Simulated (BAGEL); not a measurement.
**B3LYP/def2-SVP (density fitting with qzvpp-jkfit) run of CH3BF2S (SMILES CSB(F)F)**

Aim: the energy change on altering one bond length of CH3BF2S at B3LYP/def2-SVP (density fitting with qzvpp-jkfit), from 2 runs. 

Program for the calculation: BAGEL 1.2.2.

1 further run of the same task is left out (set aside as unsound or not needed). Runs told in other sessions of the task aren't counted.

## Step 1: The molecule

The species is CH3BF2S (8 atoms), meant as a singlet with charge 0. As SMILES, `CSB(F)F`. The coordinates come from a PBE0-D4/def2-TZVP relaxation.

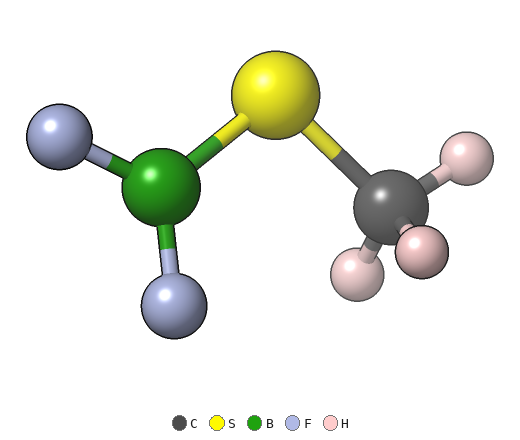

The structure, seen from a chosen angle (carbon dark grey, sulfur yellow, boron green, fluorine light blue, hydrogen pink).

## Step 2: A single-point energy at B3LYP/def2-SVP (density fitting with qzvpp-jkfit)

File input.json:

```json
{ "bagel" : [

{
  "title" : "molecule",
  "basis" : "svp",
  "df_basis" : "qzvpp-jkfit",
  "angstrom" : true,
  "geometry" : [
    { "atom" : "C", "xyz" : [      -0.803300,       0.136900,       0.921900 ] },
    { "atom" : "S", "xyz" : [       0.719300,      -0.779600,       0.569900 ] },
    { "atom" : "B", "xyz" : [       1.068100,      -0.245300,      -1.103500 ] },
    { "atom" : "F", "xyz" : [       2.133800,      -0.711800,      -1.727700 ] },
    { "atom" : "F", "xyz" : [       0.295400,       0.609600,      -1.753200 ] },
    { "atom" : "H", "xyz" : [      -0.637500,       1.209000,       0.840300 ] },
    { "atom" : "H", "xyz" : [      -1.080700,      -0.107300,       1.946100 ] },
    { "atom" : "H", "xyz" : [      -1.603000,      -0.168600,       0.250500 ] }
  ]
},

{
  "title" : "ks",
  "xc_func" : "b3lyp"
},

{
  "title" : "print",
  "file" : "orbitals.molden",
  "orbitals" : true
}

]}
```

Started as:

```bash
$ BAGEL_NUM_THREADS=1 BAGEL input.json > input.out
```

Standard output:

```text
* using 1 threads per process

  ===============================================================
  ===============================================================

  *** Geometry ***

  { "atom" : "C", "xyz" : [     -1.518017,      0.258704,      1.742139 ] },
  { "atom" : "S", "xyz" : [      1.359280,     -1.473230,      1.076955 ] },
  { "atom" : "B", "xyz" : [      2.018416,     -0.463550,     -2.085313 ] },
  { "atom" : "F", "xyz" : [      4.032298,     -1.345107,     -3.264880 ] },
  { "atom" : "F", "xyz" : [      0.558225,      1.151977,     -3.313068 ] },
  { "atom" : "H", "xyz" : [     -1.204700,      2.284679,      1.587937 ] },
  { "atom" : "H", "xyz" : [     -2.042227,     -0.202768,      3.677596 ] },
  { "atom" : "H", "xyz" : [     -3.029231,     -0.318608,      0.473376 ] },

  Number of auxiliary basis functions:      486

  Since a DF basis is specified, we compute 2- and 3-index integrals:
    o Being stored without compression. Storage requirement is 0.031 GB

  Number of basis functions:       89
  Number of electrons      :       48

    * METHOD: MOLECULE                             0.19

  *** Kohn-Sham DFT ***

    * Removing 15015 points whose weight is below 1.00e-10
    * Grid points: 104233

  === Nuclear Repulsion ===
   215.6601556498

       - DIIS with orbital gradients will be used.

  === KS iteration (b3lyp / svp) ===
      0       -625.22453191          0.10529009           0.31
      1       -525.08630884          0.16339644           0.30
      2       -539.93919261          0.20960002           0.30
      3       -638.37561000          0.10418378           0.30
      4       -661.41959271          0.04199660           0.30
      5       -661.89721121          0.03487694           0.30
      6       -662.35000619          0.01488264           0.30
      7       -662.43493466          0.00816069           0.30
      8       -662.46387938          0.00575530           0.30
      9       -662.48059388          0.00127321           0.30
     10       -662.48153851          0.00025876           0.30
     11       -662.48156381          0.00013734           0.31
     12       -662.48157602          0.00003394           0.31
     13       -662.48157636          0.00002092           0.31
     14       -662.48157658          0.00000760           0.31
     15       -662.48157661          0.00000271           0.31
     16       -662.48157661          0.00000095           0.31
     17       -662.48157661          0.00000036           0.31
     18       -662.48157661          0.00000017           0.31
     19       -662.48157661          0.00000007           0.31
     20       -662.48157661          0.00000003           0.31
     21       -662.48157661          0.00000002           0.31
     22       -662.48157661          0.00000001           0.31
    * SCF iteration converged.

    * Permanent dipole moment:
           (    0.612669,    -0.219442,    -0.461681) a.u.

    * METHOD: KS                                   7.47

    * METHOD: PRINT                                0.01

  ===============================================================
```

Run time: 7.8 s. Hardware: 1 thread of Arm Neoverse V2, shared host; peak memory 0.45 GiB.

## Step 3: The distorted shape, same level

File calc.json:

```json
{ "bagel": [

{
  "title": "molecule",
  "basis": "svp",
  "df_basis": "qzvpp-jkfit",
  "angstrom": "true",
  "geometry": [
    { "atom": "C", "xyz": [      -2.082164,       0.696711,       1.670954 ] },
    { "atom": "S", "xyz": [      -0.559564,      -0.219789,       1.318954 ] },
    { "atom": "B", "xyz": [      -0.210764,       0.314511,      -0.354446 ] },
    { "atom": "F", "xyz": [       2.133800,      -0.711800,      -1.727700 ] },
    { "atom": "F", "xyz": [      -0.983464,       1.169411,      -1.004146 ] },
    { "atom": "H", "xyz": [      -1.916364,       1.768811,       1.589354 ] },
    { "atom": "H", "xyz": [      -2.359564,       0.452511,       2.695154 ] },
    { "atom": "H", "xyz": [      -2.881864,       0.391211,       0.999554 ] }
  ]
},

{ "title": "ks", "xc_func": "b3lyp" },

{ "title": "print", "file": "orbitals.molden", "orbitals": "true" }

]}
```

Started as:

```bash
$ BAGEL_NUM_THREADS=1 BAGEL calc.json > calc.out
```

Standard output:

```text
* using 1 threads per process

  ===============================================================
  ===============================================================

  *** Geometry ***

  { "atom" : "C", "xyz" : [     -3.934720,      1.316593,      3.157645 ] },
  { "atom" : "S", "xyz" : [     -1.057423,     -0.415341,      2.492462 ] },
  { "atom" : "B", "xyz" : [     -0.398286,      0.594340,     -0.669806 ] },
  { "atom" : "F", "xyz" : [      4.032298,     -1.345107,     -3.264880 ] },
  { "atom" : "F", "xyz" : [     -1.858478,      2.209867,     -1.897561 ] },
  { "atom" : "H", "xyz" : [     -3.621403,      3.342568,      3.003444 ] },
  { "atom" : "H", "xyz" : [     -4.458930,      0.855122,      5.093103 ] },
  { "atom" : "H", "xyz" : [     -5.445934,      0.739282,      1.888883 ] },

  Number of auxiliary basis functions:      486

  Since a DF basis is specified, we compute 2- and 3-index integrals:
    o Being stored without compression. Storage requirement is 0.031 GB

  Number of basis functions:       89
  Number of electrons      :       48

    * METHOD: MOLECULE                             0.19

  *** Kohn-Sham DFT ***

    * Removing 13716 points whose weight is below 1.00e-10
    * Grid points: 105532

  === Nuclear Repulsion ===
   186.0253439584

       - DIIS with orbital gradients will be used.

  === KS iteration (b3lyp / svp) ===
      0       -607.23946708          0.13139909           0.33
      1       -451.14527727          0.22105654           0.31
      2       -585.65360445          0.09973420           0.31
      3       -607.04452253          0.12380895           0.32
      4       -651.20155999          0.08223783           0.32
      5       -649.99468897          0.10607039           0.32
      6       -649.00518311          0.09780928           0.31
      7       -651.10938196          0.08899203           0.31
      8       -600.67273761          0.13737739           0.32
      9       -661.59944968          0.02441972           0.32
     10       -650.37993357          0.04243799           0.32
     11       -661.52070867          0.02701888           0.31
     12       -661.64779666          0.02318071           0.32
     13       -661.57749709          0.02460574           0.32
     14       -661.72039891          0.02211653           0.31
     15       -661.72335229          0.02288184           0.31
     16       -650.57579132          0.05528478           0.31
     17       -662.14985347          0.00993684           0.31
     18       -662.05725202          0.01464535           0.32
     19       -662.15423230          0.00901471           0.32
     20       -662.14936003          0.00866503           0.32
     21       -662.18928078          0.00590971           0.32
     22       -661.82540545          0.02087130           0.33
     23       -662.21878691          0.00442647           0.32
     24       -662.22652295          0.00329694           0.32
     25       -662.22804139          0.00298920           0.32
     26       -662.23503913          0.00078720           0.32
     27       -662.23537747          0.00049453           0.33
     28       -662.23558235          0.00007950           0.32
     29       -662.23558624          0.00003030           0.31
     30       -662.23558710          0.00000427           0.31
     31       -662.23558711          0.00000295           0.31
     32       -662.23558711          0.00000111           0.32
     33       -662.23558711          0.00000035           0.33
     34       -662.23558711          0.00000050           0.33
     35       -662.23558711          0.00000016           0.33
     36       -662.23558711          0.00000005           0.33
     37       -662.23558711          0.00000009           0.33
     38       -662.23558711          0.00000004           0.33
     39       -662.23558711          0.00000002           0.31
     40       -662.23558711          0.00000001           0.30
    * SCF iteration converged.

    * Permanent dipole moment:
           (    2.541723,    -0.954647,    -1.825488) a.u.

    * METHOD: KS                                  13.54

    * METHOD: PRINT                                0.01

  ===============================================================
```

Wall time 14 s (1 thread of Arm Neoverse V2, shared host); peak memory 0.45 GiB.

## Step 4: Outcome

At B3LYP/def2-SVP (density fitting with qzvpp-jkfit):

| quantity | value |
| --- | --- |
| first shape: total energy | -662.48158 Eh |
| first shape: dipole moment | 2.03 D |
| first shape: HOMO energy | -7.33 eV |
| first shape: LUMO energy | 0.32 eV |
| first shape: HOMO–LUMO gap | 7.66 eV |
| distorted shape: total energy | -662.23559 Eh |
| distorted shape: dipole moment | 8.32 D |
| distorted shape: HOMO energy | -6.97 eV |
| distorted shape: LUMO energy | -4.35 eV |
| distorted shape: HOMO–LUMO gap | 2.62 eV |
| energy change with the B3–F4 bond stretched from 1.320 to 2.905 Å | 6.694 eV |

In words: With the B3–F4 bond stretched from 1.320 to 2.905 Å the energy rises by 6.69 eV (646 kJ/mol). The first shape isn't relaxed at this level, so the change isn't measured from a minimum. A restricted reference can't describe the breaking bond well at this length.
